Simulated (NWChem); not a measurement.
Single-point calculation, with input and output: TiO2

System: TiO2.
Method: CCSD/aug-cc-pVDZ, RHF (NWChem 7.3.0).

The run did not end well. The geometry comes from this level: PBE0-D4/def2-TZVP.

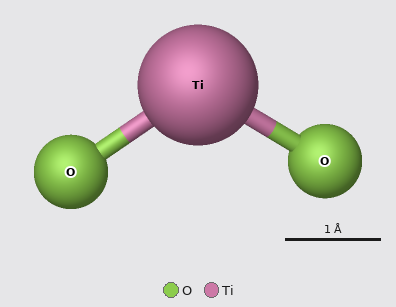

**Figure 1.** The structure (ball-and-stick view, seen at a tilt). Sticks mark near contacts. Bond lengths as drawn: O–Ti 1.63 Å.

**Input**
```
start mol
title "O2Ti energy"
memory stack 880 mb heap 220 mb global 1100 mb
geometry units angstroms noautosym nocenter noautoz
  load format xyz mol.xyz
end
basis "ao basis" spherical bse
  * library aug-cc-pVDZ
end
scf
  thresh 1e-08
  maxiter 80
  print low
end
ccsd
  freeze core 7
  maxiter 60
end
task ccsd energy
```

**File mol.xyz**
```
3
O2Ti energy
O      0.921000     0.928800     0.444600
Ti     0.135000    -0.492000     0.331600
O     -1.056100    -0.436800    -0.776200
```

Launched with:
```bash
nwchem mol.nw > mol.out
```

**Log**
```
Northwest Computational Chemistry Package (NWChem) 7.3.0
             --------------------------------------------------------

           Job information
           ---------------

    nwchem branch   = 7.3.0
    use scalapack   = T
    input           = mol.nw
    prefix          = mol.
    data base       = ./mol.db
    status          = startup
    nproc           =        1

           Memory information
           ------------------

    heap     =     28835838 doubles =      220.0 Mbytes
    stack    =    115343355 doubles =      880.0 Mbytes
    global   =    144179200 doubles =     1100.0 Mbytes (distinct from heap & stack)
    total    =    288358393 doubles =     2200.0 Mbytes
    verify   = yes
    hardfail = no

           Directory information
           ---------------------

  0 permanent = .
  0 scratch   = .

                                NWChem Input Module
                                -------------------

                                    O2Ti energy
                                    -----------

 Scaling coordinates for geometry "geometry" by  1.889725989
 (inverse scale =  0.529177249)

                             Geometry "geometry" -> ""
                             -------------------------

 Output coordinates in angstroms (scale by  1.889725989 to convert to a.u.)

  No.       Tag          Charge          X              Y              Z
 ---- ---------------- ---------- -------------- -------------- --------------
    1 O                    8.0000     0.92100000     0.92880000     0.44460000
    2 Ti                  22.0000     0.13500000    -0.49200000     0.33160000
    3 O                    8.0000    -1.05610000    -0.43680000    -0.77620000

      Atomic Mass
      -----------

      O                 15.994910
      Ti                45.948000

 Effective nuclear repulsion energy (a.u.)     127.0099282098

            Nuclear Dipole moment (a.u.)
            ----------------------------
        X                 Y               Z
 ---------------- ---------------- ----------------
     3.5700703376   -13.0164326093     8.7728639294

            XYZ format geometry
            -------------------
     3
 geometry
 O                     0.92100000     0.92880000     0.44460000
 Ti                    0.13500000    -0.49200000     0.33160000
 O                    -1.05610000    -0.43680000    -0.77620000

 ==============================================================================
                                internuclear distances
 ------------------------------------------------------------------------------
       center one      |      center two      | atomic units |  angstroms
 ------------------------------------------------------------------------------
    2 Ti               |   1 O                |     3.07581  |     1.62765
    3 O                |   2 Ti               |     3.07566  |     1.62757
 ------------------------------------------------------------------------------
                         number of included internuclear distances:          2
 ==============================================================================

 ==============================================================================
                                 internuclear angles
 ------------------------------------------------------------------------------
        center 1       |       center 2       |       center 3       |  degrees
 ------------------------------------------------------------------------------
    1 O                |   2 Ti               |   3 O                |   111.78
 ------------------------------------------------------------------------------
                            number of included internuclear angles:          1
 ==============================================================================

 Summary of "ao basis" -> "" (spherical)
 ------------------------------------------------------------------------------
       Tag                 Description            Shells   Functions and Types
 ---------------- ------------------------------  ------  ---------------------
 *                        aug-cc-pVDZ                 on all atoms

                      Basis "ao basis" -> "ao basis" (spherical)
                      -----
  [basis functions not shown]

 Summary of "ao basis" -> "ao basis" (spherical)
 ------------------------------------------------------------------------------
       Tag                 Description            Shells   Functions and Types
 ---------------- ------------------------------  ------  ---------------------
 O                        aug-cc-pVDZ                9       23   4s3p2d
 Ti                       aug-cc-pVDZ               19       59   7s6p4d2f

                                 NWChem SCF Module
                                 -----------------

                                    O2Ti energy

  ao basis        = "ao basis"
  functions       =   105
  atoms           =     3
  closed shells   =    19
  open shells     =     0
  charge          =   0.00
  wavefunction    = RHF
  input vectors   = atomic
  output vectors  = ./mol.movecs
  use symmetry    = F
  symmetry adapt  = F

 Forming initial guess at       1.0s

 Starting SCF solution at      55.7s
```

**Outcome**

- outcome: stopped at the time limit
- basis functions: 105
- hardware: 1 thread of Intel Xeon @ 2.50GHz (Skylake/Cascade Lake), 16 GiB of memory available, shared host
- wall time: 11 min
- peak memory: 0.14 GiB

The run was cut off by its time limit, so the output is incomplete.
